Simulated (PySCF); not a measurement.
## NMR shielding calculation of C$_{2}$H$_{5}$GeO$_{3}$ (charge −1)

The run: NMR shielding calculation of C$_{2}$H$_{5}$GeO$_{3}$, charge −1. Method and program: GIAO CAM-B3LYP/pcSseg-1 NMR shielding, non-relativistic, gas phase (PySCF 2.14.0).

The geometry comes from this level: GFN2-xTB. It belongs to a series of runs on one base structure; here: CAM-B3LYP/pcSseg-1; guess huckel; aux def2-universal-jkfit. Figures and captions count atoms from 1; the log counts them from 0 in places.

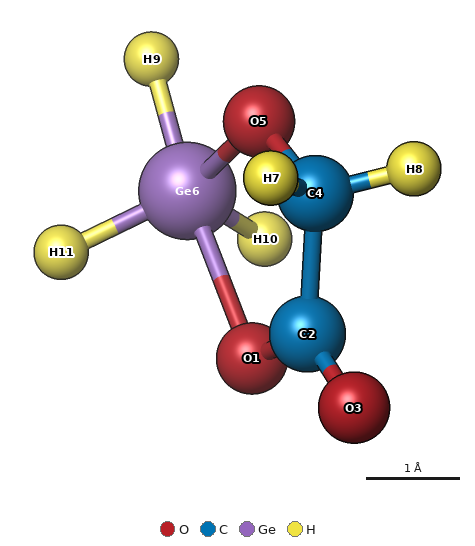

The input geometry (ball-and-stick view, seen at a tilt; atoms are numbered from 1 in the order of the input). Sticks mark near contacts. Bond lengths as drawn: C–C 1.55 Å, C–H 1.10 Å, C–O 1.23 to 1.39 Å, Ge–H 1.52 to 1.56 Å and Ge–O 1.80 to 2.19 Å.

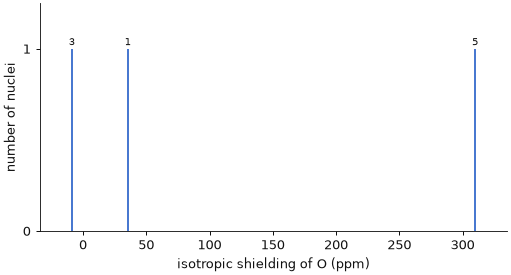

Isotropic shieldings of the oxygen nuclei in this fixed geometry, labelled by atom number; shielding grows to the right, so chemical shift grows to the left. The least shielded is O3 (−8.9 ppm), the most shielded O5 (309.9 ppm).

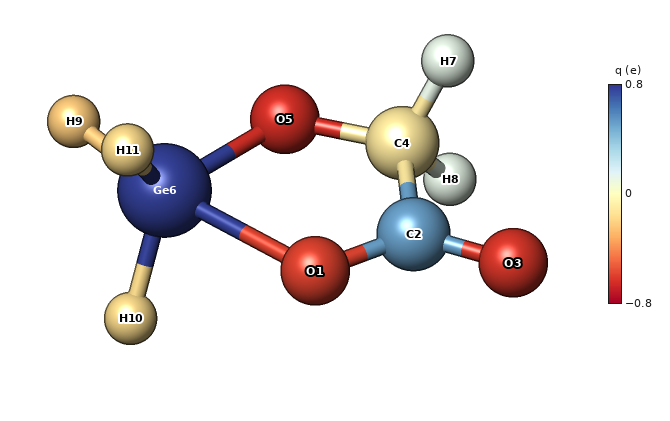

IAO charges, as the colour of each atom (ball-and-stick view, seen at a tilt; atoms are numbered from 1 in the order of the input). By element: O −0.64 to −0.59, C −0.11 to +0.51, Ge +0.76 and H −0.22 to +0.11 e.

The input that produced these results follows, with the program's output.

**The input**
```
{"job": {"kind": "nmr", "xc": "CAM-B3LYP", "basis": "pcSseg-1", "pop": true, "scf": {"guess": "huckel", "aux": "def2-universal-jkfit"}}, "charge": -1, "multiplicity": 1}
O     -0.131951     1.060123    -0.965582
C     -1.231079     0.513811    -0.688256
O     -2.335941     0.790347    -1.142252
C     -1.121356    -0.633506     0.348592
O      0.181941    -0.836012     0.772698
Ge     1.531604     0.166288     0.137957
H     -1.765682    -0.378945     1.202604
H     -1.517892    -1.547427    -0.116769
H      2.531401    -0.633105     1.033429
H      2.108067    -0.080657    -1.241995
H      1.756313     1.581755     0.633610
```

The first line tells a small driver script what to run in PySCF; the rest is the geometry in Å.

Launched with:
```bash
OMP_NUM_THREADS=1 python <driver script> task.json out
```

**What the program printed**
```
final grid: 95944 points
cycle   1  E = -2377.6826460447  dE =  1.464e+00  |g| = 4.776e+00  |ddm| = 4.647e+00
cycle   2  E = -2374.3701286930  dE =  3.313e+00  |g| = 5.394e+00  |ddm| = 1.704e+01
cycle   3  E = -2381.6263869705  dE = -7.256e+00  |g| = 7.125e-01  |ddm| = 1.661e+01
cycle   4  E = -2381.6716885875  dE = -4.530e-02  |g| = 6.840e-01  |ddm| = 1.215e+00
cycle   5  E = -2381.7458284485  dE = -7.414e-02  |g| = 1.529e-01  |ddm| = 5.042e-01
cycle   6  E = -2381.7490833205  dE = -3.255e-03  |g| = 7.452e-02  |ddm| = 1.317e-01
cycle   7  E = -2381.7499654099  dE = -8.821e-04  |g| = 1.239e-02  |ddm| = 4.877e-02
cycle   8  E = -2381.7499913577  dE = -2.595e-05  |g| = 7.050e-03  |ddm| = 1.674e-02
cycle   9  E = -2381.7500001465  dE = -8.789e-06  |g| = 1.744e-03  |ddm| = 5.879e-03
cycle  10  E = -2381.7500006819  dE = -5.355e-07  |g| = 4.215e-04  |ddm| = 1.615e-03
cycle  11  E = -2381.7500007293  dE = -4.734e-08  |g| = 1.991e-04  |ddm| = 8.949e-04
cycle  12  E = -2381.7500007364  dE = -7.106e-09  |g| = 3.681e-05  |ddm| = 2.123e-04
cycle  13  E = -2381.7500007367  dE = -3.447e-10  |g| = 8.448e-06  |ddm| = 4.666e-05
converged SCF energy = -2381.7500007367

GIAO shielding tensors (ppm)
atom      isotropic    diamagn.    paramagn.     s11        s22        s33       span
  0 O       35.367     407.815    -372.449   -178.049      5.546    278.602    456.651
  1 C        3.511     246.035    -242.524    -77.192     21.106     66.619    143.811
  2 O       -8.861     403.276    -412.136   -234.692    -97.863    305.974    540.666
  3 C      116.973     245.746    -128.773     92.835     96.149    161.936     69.100
  4 O      309.870     403.711     -93.842    249.595    302.203    377.810    128.215
  5 Ge    1476.893    2750.821   -1273.929   1297.035   1390.688   1742.955    445.921
  6 H       28.333      30.012      -1.679     23.492     27.476     34.030     10.538
  7 H       28.334      30.014      -1.680     23.492     27.478     34.032     10.540
  8 H       27.264      28.959      -1.695     20.091     23.578     38.122     18.031
  9 H       26.689      28.945      -2.256     19.680     22.999     37.389     17.709
 10 H       26.681      28.934      -2.253     19.677     22.997     37.371     17.694
```

**Results in brief**

| quantity | value |
| --- | --- |
| outcome | converged |
| total energy | −2381.750001 hartree |
| HOMO | −3.58 eV |
| LUMO | 6.54 eV |
| isotropic shielding, O | −8.9 to 309.9 ppm |
| isotropic shielding, C | 3.5 to 117.0 ppm |
| isotropic shielding, Ge | 1476.9 ppm |
| isotropic shielding, H | 26.7 to 28.3 ppm |
| hardware | 1 CPU thread, shared host |
| wall time | 17 s |
| peak memory | 0.79 GiB |

**Remarks**

Settings chosen away from the usual ones: CAM-B3LYP/pcSseg-1; guess huckel; aux def2-universal-jkfit. Spin–orbit coupling is left out, which matters for the heavy atoms.

Hardware: one thread of Arm Neoverse V2. The machine was shared with other jobs.
